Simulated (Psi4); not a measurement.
Property calculation, with input and output: C2H8Sn (part 1 of 2)

System: C2H8Sn, SMILES C[CH2][SnH3].
Method: PBE0/def2-TZVPP, RKS, dispersion D4, core potentials def2 (Psi4 1.11).

The geometry was optimised with PBE0/def2-TZVP.

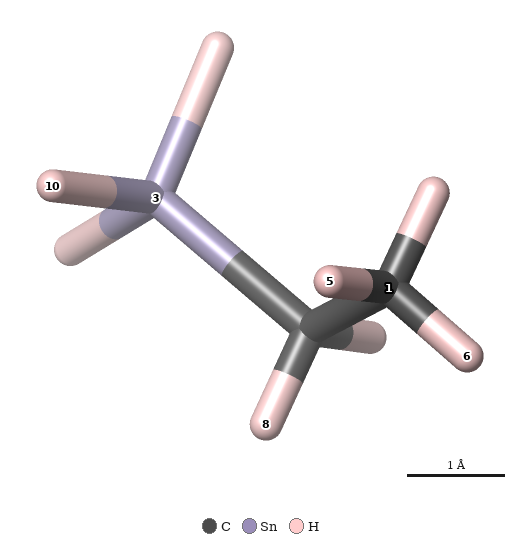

The input geometry (stick view, seen at a tilt; atoms are numbered from 1 in the order of the input). Sticks mark near contacts. Bond lengths as drawn: C–C 1.52 Å, C–H 1.09 Å, C–Sn 2.15 Å and H–Sn 1.71 Å.

## The input (job.inp)
```
memory 5500 MB

molecule {
  0 1
  C
  C 1 R2
  Sn 2 R3 1 A3
  H 1 R4 2 A4 3 D4
  H 1 R5 4 A5 2 D5
  H 1 R6 4 A6 5 D6
  H 2 R7 1 A7 4 D7
  H 2 R8 7 A8 1 D8
  H 3 R9 2 A9 7 D9
  H 3 R10 9 A10 2 D10
  H 3 R11 10 A11 9 D11

  R2 = 1.521225
  R3 = 2.150517
  A3 = 113.25487
  R4 = 1.093001
  A4 = 111.71799
  D4 = -59.50044
  R5 = 1.093055
  A5 = 107.25105
  D5 = -122.77541
  R6 = 1.094192
  A6 = 107.23052
  D6 = -114.89373
  R7 = 1.092595
  A7 = 111.11665
  D7 = 61.16624
  R8 = 1.092608
  A8 = 106.74421
  D8 = -121.28191
  R9 = 1.711395
  A9 = 109.70323
  D9 = -63.52229
  R10 = 1.711383
  A10 = 108.4826
  D10 = 119.81126
  R11 = 1.710237
  A11 = 108.94879
  D11 = -118.49835
  symmetry c1
}

set {
  basis                def2-TZVPP
  scf_type             df
  dft_radial_points    99
  dft_spherical_points 590
}

e, wfn = energy('pbe0-d4', return_wfn=True)
oeprop(wfn, 'DIPOLE', 'MULLIKEN_CHARGES', 'LOWDIN_CHARGES', 'WIBERG_LOWDIN_INDICES')
```

Run on 2 threads of AMD EPYC (Zen 5), 32 GiB of memory available, shared host.

Launch command:
```bash
psi4 job.inp job.out -n 2
```

## Output
```
Psi4 1.11 release

   => Loading Basis Set <=

    Name: DEF2-TZVPP
    Role: ORBITAL
    Keyword: BASIS

    !!!  WARNING: ECP capability is in beta. Please check occupations closely.  !!!

   => PBE0-D4(BJ,EEQ)ATM: Empirical Dispersion <=

        a1 =       0.400856
        a2 =       5.029288
       alp =      16.000000
        s6 =       1.000000
        s8 =       1.200655
        s9 =       1.000000
        ga =       3.000000
        gc =       2.000000
        wf =       6.000000

         ---------------------------------------------------------
                                   SCF
                              RKS Reference
                        2 Threads,   5245 MiB Core
         ---------------------------------------------------------

  ==> Geometry <==

    Molecular point group: c1
    Full point group: C1

    Geometry (in Angstrom), charge = 0, multiplicity = 1:

       Center              X                  Y                   Z               Mass
    ------------   -----------------  -----------------  -----------------  -----------------
         C            0.000003786920     1.602173261965    -2.059257386969    12.000000000000
         C            0.000003786920     1.602173261965    -0.538032386969    12.000000000000
         SN           0.000003786920    -0.373630693080     0.311038928363   119.902201630000
         H            0.874919683661     1.086817463307    -2.463709807433     1.007825032230
         H           -0.885108068186     1.104892253394    -2.464297922583     1.007825032230
         H            0.010538113967     2.620847523452    -2.458566677870     1.007825032230
         H            0.876690061566     2.122022146558    -0.144405473433     1.007825032230
         H           -0.876994524705     2.121699228274    -0.144638216444     1.007825032230
         H            1.386337740341    -1.227894249220    -0.215444492332     1.007825032230
         H           -1.391184291605    -1.224477076172    -0.208083345519     1.007825032230
         H            0.004260570008    -0.306202621912     2.019940894886     1.007825032230

  Running in c1 symmetry.

  Rotational constants: A =      0.68877  B =      0.09474  C =      0.08947 [cm^-1]
  Rotational constants: A =  20648.75661  B =   2840.08697  C =   2682.14935 [MHz]
  Nuclear repulsion =  138.973247159978854

  Charge       = 0
  Multiplicity = 1
  Electrons    = 42
  Nalpha       = 21
  Nbeta        = 21

  ==> Algorithm <==

  SCF Algorithm Type is DF.
  DIIS enabled.
  MOM disabled.
  Fractional occupation disabled.
  Guess Type is SAD.
  Energy threshold   = 1.00e-06
  Density threshold  = 1.00e-06
  Integral threshold = 1.00e-12

  ==> Primary Basis <==

  Basis Set: DEF2-TZVPP
    Blend: DEF2-TZVPP
    Number of shells: 86
    Number of basis functions: 224
    Number of Cartesian functions: 251
    Spherical Harmonics?: true
    Max angular momentum: 3

  Core potential: DEF2-TZVPP
    Number of shells: 4
    Number of ECP primitives: 18
    Number of ECP core electrons: 28
    Max angular momentum: 3

  ==> DFT Potential <==

   => LibXC <=

    Version 7.1.2

   => Composite Functional: PBE0-D4BJEEQATM <=

    PBE0-d4bjeeqatm Hyb-GGA Exchange-Correlation Functional

    Deriv               =              1
    GGA                 =           TRUE
    Meta                =          FALSE

    Exchange Hybrid     =           TRUE
    MP2 Hybrid          =          FALSE

   => Exchange Functionals <=

    0.7500   Perdew, Burke & Ernzerhof

   => Exact (HF) Exchange <=

    0.2500               HF

   => Correlation Functionals <=

    1.0000   Perdew, Burke & Ernzerhof

   => LibXC Density Thresholds  <==

    XC_HYB_GGA_XC_PBEH:  1.00E-15

   => Molecular Quadrature <=

    Radial Scheme          =       TREUTLER
    Pruning Scheme         =           NONE
    Nuclear Scheme         =       TREUTLER

    Blocking Scheme        =         OCTREE
    BS radius alpha        =              1
    Pruning alpha          =              1
    Radial Points          =             99
    Spherical Points       =            590
    Total Points           =         608413
    Total Blocks           =           4292
    Max Points             =            256
    Max Functions          =            221
    Weights Tolerance      =       1.00E-15

   => Loading Basis Set <=

    Name: (DEF2-TZVPP AUX)
    Role: JKFIT
    Keyword: DF_BASIS_SCF

  ==> Integral Setup <==

  DFHelper Memory: AOs need 0.198 GiB; user supplied 1.047 GiB.
  SCF_SUBTYPE=INCORE selected. In-core MEM_DF algorithm will be used.
  Using in-core AOs.

  ==> MemDFJK: Density-Fitted J/K Matrices <==

    J tasked:                   Yes
    K tasked:                   Yes
    wK tasked:                   No
    Memory [MiB]:              1072
    Algorithm:                 Core
    Schwarz Cutoff:           1E-12
    Mask sparsity (%):       4.4324
    Fitting Condition:        1E-10

   => Auxiliary Basis Set <=

  Basis Set: (DEF2-TZVPP AUX)
    Blend: DEF2-UNIVERSAL-JKFIT
    Number of shells: 144
    Number of basis functions: 512
    Number of Cartesian functions: 647
    Spherical Harmonics?: true
    Max angular momentum: 5

  Cached 100.0% of DFT collocation blocks in 2.794 [GiB].

  Minimum eigenvalue in the overlap matrix is 3.1073326127E-04.
  Reciprocal condition number of the overlap matrix is 3.5870604921E-05.
    Using symmetric orthogonalization.

  ==> Pre-Iterations <==

  SCF Guess: Superposition of Atomic Densities via on-the-fly atomic UHF (no occupation information).

 WARNING: Atomic UHF is not converging! Try casting from a smaller basis or call Rob at CCMST.
   -------------------------
    Irrep   Nso     Nmo
   -------------------------
     A        224     224
   -------------------------
    Total     224     224
   -------------------------

  ==> Iterations <==

                           Total Energy        Delta E     RMS |[F,P]|

   @DF-RKS iter SAD:  -293.71303624721008   -2.93713e+02   0.00000e+00
   @DF-RKS iter   1:  -294.72746663665396   -1.01443e+00   4.49762e-03 ADIIS/DIIS
   @DF-RKS iter   2:  -294.38422208111149    3.43245e-01   5.59711e-03 ADIIS/DIIS
   @DF-RKS iter   3:  -295.22196450637159   -8.37742e-01   6.90637e-04 ADIIS/DIIS
   @DF-RKS iter   4:  -295.23149137761578   -9.52687e-03   3.15493e-04 ADIIS/DIIS
   @DF-RKS iter   5:  -295.23336116026064   -1.86978e-03   4.98124e-05 DIIS
   @DF-RKS iter   6:  -295.23340795176745   -4.67915e-05   1.54414e-05 DIIS
   @DF-RKS iter   7:  -295.23341324413036   -5.29236e-06   3.38047e-06 DIIS
   @DF-RKS iter   8:  -295.23341347609085   -2.31960e-07   8.53047e-07 DIIS
  Energy and wave function converged.

  ==> Post-Iterations <==

   Electrons on quadrature grid:
      Ntotal   =   41.9999977147 ; deviation = -2.285e-06

    Orbital Energies [Eh]
    ---------------------

    Doubly Occupied:

       1A    -10.226150     2A    -10.218351     3A     -5.128306
       4A     -3.460757     5A     -3.460693     6A     -3.459606
       7A     -1.027724     8A     -1.027689     9A     -1.026883
      10A     -1.022630    11A     -1.022507    12A     -0.779792
      13A     -0.634750    14A     -0.514267    15A     -0.460774
      16A     -0.429982    17A     -0.390828    18A     -0.365311
      19A     -0.324139    20A     -0.322608    21A     -0.287205

    Virtual:

      22A      0.012472    23A      0.035390    24A      0.039286
      25A      0.042693    26A      0.070932    27A      0.086739
      28A      0.088946    29A      0.115897    30A      0.121894
      31A      0.133438    32A      0.138940    33A      0.143054
      34A      0.171477    35A      0.201256    36A      0.207553
      37A      0.223914    38A      0.244066    39A      0.250065
      40A      0.299614    41A      0.302245    42A      0.313089
      43A      0.347638    44A      0.361860    45A      0.394798
      46A      0.412396    47A      0.423157    48A      0.436781
      49A      0.439616    50A      0.447367    51A      0.457591
      52A      0.476943    53A      0.483032    54A      0.501838
      55A      0.551721    56A      0.570695    57A      0.578337
      58A      0.590634    59A      0.600019    60A      0.663417
      61A      0.665933    62A      0.693460    63A      0.751819
      64A      0.783204    65A      0.788412    66A      0.839132
      67A      0.848552    68A      0.870898    69A      0.879414
      70A      0.921310    71A      0.943384    72A      0.948818
      73A      0.979369    74A      0.980876    75A      1.004734
      76A      1.022635    77A      1.029327    78A      1.031927
      79A      1.063713    80A      1.072436    81A      1.091965
      82A      1.095293    83A      1.111192    84A      1.125992
      85A      1.129118    86A      1.136966    87A      1.178105
      88A      1.178669    89A      1.217277    90A      1.219481
      91A      1.242611    92A      1.254669    93A      1.341597
      94A      1.402427    95A      1.408797    96A      1.427013
      97A      1.450114    98A      1.460362    99A      1.463037
     100A      1.484478   101A      1.493524   102A      1.557291
     103A      1.583563   104A      1.601283   105A      1.630186
     106A      1.716640   107A      1.723178   108A      2.005293
     109A      2.030030   110A      2.042661   111A      2.096262
     112A      2.156022   113A      2.309649   114A      2.386339
     115A      2.389473   116A      2.398820   117A      2.416349
     118A      2.447524   119A      2.455052   120A      2.511745
     121A      2.542546   122A      2.545749   123A      2.568766
     124A      2.616318   125A      2.619037   126A      2.658467
     127A      2.718307   128A      2.724473   129A      2.774370
     130A      2.819329   131A      2.873894   132A      2.895878
     133A      2.911497   134A      2.913819   135A      2.924589
     136A      3.020762   137A      3.039059   138A      3.074633
     139A      3.101775   140A      3.110880   141A      3.179739
     142A      3.189150   143A      3.189791   144A      3.208248
     145A      3.226656   146A      3.253451   147A      3.267841
     148A      3.302423   149A      3.305219   150A      3.339158
     151A      3.357732   152A      3.430890   153A      3.434539
     154A      3.456561   155A      3.462689   156A      3.480288
     157A      3.493754   158A      3.516641   159A      3.532392
     160A      3.548416   161A      3.553592   162A      3.615365
     163A      3.647225   164A      3.659875   165A      3.703476
     166A      3.704574   167A      3.757399   168A      3.778276
```
